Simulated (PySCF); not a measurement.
## NMR shielding calculation of C₂H₈AsGa

System: C₂H₈AsGa, SMILES C[As](C)[GaH2].
Method: GIAO PBE0/pcSseg-1 NMR shielding, non-relativistic, IEF-PCM chloroform (PySCF 2.14.0).

The geometry comes from this level: GFN2-xTB, coordinate held. Figures and captions count atoms from 1; the log counts them from 0 in places.

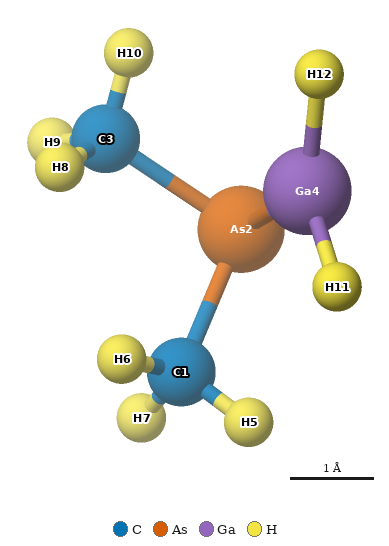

The input geometry (ball-and-stick view, seen at a tilt; atoms are numbered from 1 in the order of the input). Sticks mark near contacts.

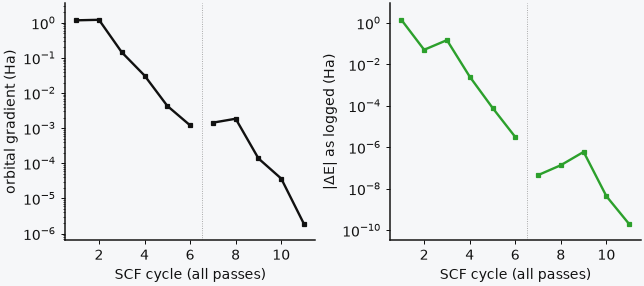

Convergence of the self-consistent field: orbital gradient and size of the energy change against the SCF cycle. The dotted line marks the change from a coarse to the final integration grid. The first 6 cycles use a coarse grid, the final grid takes over at cycle 7, and the field converges after 11 cycles in all.

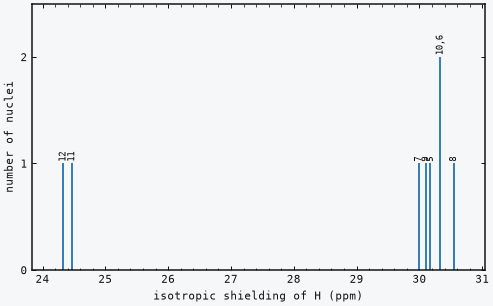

Isotropic shieldings of the hydrogen nuclei in this fixed geometry, labelled by atom number; shielding grows to the right, so chemical shift grows to the left. The least shielded is H12 (24.3 ppm), the most shielded H8 (30.5 ppm).

The input that produced these results follows, with the program's output.

### Input
```
{"job": {"kind": "nmr", "xc": "PBE0", "basis": "pcSseg-1", "solvent": "chloroform", "every": 1, "pop": false}, "charge": 0, "multiplicity": 1}
C     -1.510498     0.655406    -0.357272
As    -0.616449    -0.513759     0.991179
C      0.371552    -1.681827    -0.298538
Ga     1.243201     1.097576     1.054766
H     -1.699644     1.637259     0.081960
H     -0.887624     0.787831    -1.242418
H     -2.467576     0.234457    -0.666449
H      0.660980    -1.132021    -1.193489
H     -0.246427    -2.529577    -0.597090
H      1.271481    -2.074955     0.176688
H      1.069249     2.674756     0.697644
H      2.829852     0.846167     1.291775
```

The first line tells a small driver script what to run in PySCF; the rest is the geometry in Å.

Launch command:
```bash
OMP_NUM_THREADS=1 python <driver script> task.json out
```

### Output
```
coarse grid: 44888 points
cycle   1  E = -4240.5704863727  dE = -1.413e+00  |g| = 1.181e+00  |ddm| = 3.262e+00
cycle   2  E = -4240.5199249700  dE =  5.056e-02  |g| = 1.221e+00  |ddm| = 1.158e+00
cycle   3  E = -4240.6679627632  dE = -1.480e-01  |g| = 1.456e-01  |ddm| = 7.550e-01
cycle   4  E = -4240.6705184271  dE = -2.556e-03  |g| = 3.159e-02  |ddm| = 9.851e-02
cycle   5  E = -4240.6705987210  dE = -8.029e-05  |g| = 4.314e-03  |ddm| = 1.973e-02
cycle   6  E = -4240.6706018504  dE = -3.129e-06  |g| = 1.206e-03  |ddm| = 7.250e-03
final grid: 91760 points
cycle   7  E = -4240.6705720825  dE = -4.528e-08  |g| = 1.438e-03  |ddm| = 3.882e-03
cycle   8  E = -4240.6705719457  dE =  1.369e-07  |g| = 1.861e-03  |ddm| = 3.851e-03
cycle   9  E = -4240.6705725455  dE = -5.998e-07  |g| = 1.376e-04  |ddm| = 1.840e-03
cycle  10  E = -4240.6705725498  dE = -4.349e-09  |g| = 3.673e-05  |ddm| = 1.827e-04
cycle  11  E = -4240.6705725500  dE = -1.965e-10  |g| = 1.860e-06  |ddm| = 2.388e-05
converged SCF energy = -4240.6705725500

GIAO shielding tensors (ppm)
atom      isotropic    diamagn.    paramagn.     s11        s22        s33       span
  0 C      175.643     249.008     -73.365    156.806    180.803    189.319     32.513
  1 As    1593.660    2876.632   -1282.972   1481.314   1542.630   1757.035    275.721
  2 C      179.019     248.617     -69.598    157.261    187.129    192.667     35.407
  3 Ga    1118.421    2636.511   -1518.090    804.429   1121.799   1429.034    624.605
  4 H       30.175      29.848       0.327     24.584     27.311     38.629     14.045
  5 H       30.336      31.017      -0.681     25.129     28.344     37.535     12.406
  6 H       29.986      29.349       0.637     24.353     27.058     38.546     14.193
  7 H       30.544      30.855      -0.311     24.885     28.744     38.002     13.117
  8 H       30.102      29.176       0.927     24.646     27.010     38.650     14.004
  9 H       30.325      29.532       0.792     24.453     27.478     39.043     14.590
 10 H       24.466      27.692      -3.226     19.702     21.097     32.599     12.897
 11 H       24.327      27.390      -3.063     19.191     20.858     32.933     13.742
```

### Summary

| quantity | value |
| --- | --- |
| outcome | converged |
| total energy | −4240.670573 hartree |
| HOMO | −6.63 eV |
| LUMO | −1.47 eV |
| dipole moment | 1.51 D |
| isotropic shielding, C | 175.6 to 179.0 ppm |
| isotropic shielding, As | 1593.7 ppm |
| isotropic shielding, Ga | 1118.4 ppm |
| isotropic shielding, H | 24.3 to 30.5 ppm |
| hardware | 1 CPU thread, shared host |
| wall time | 17 s |
| peak memory | 0.89 GiB |

Spin–orbit coupling is left out, which matters for the heavy atoms.

Hardware used: one thread of Intel Xeon Platinum 8488C. The machine was shared with other jobs.
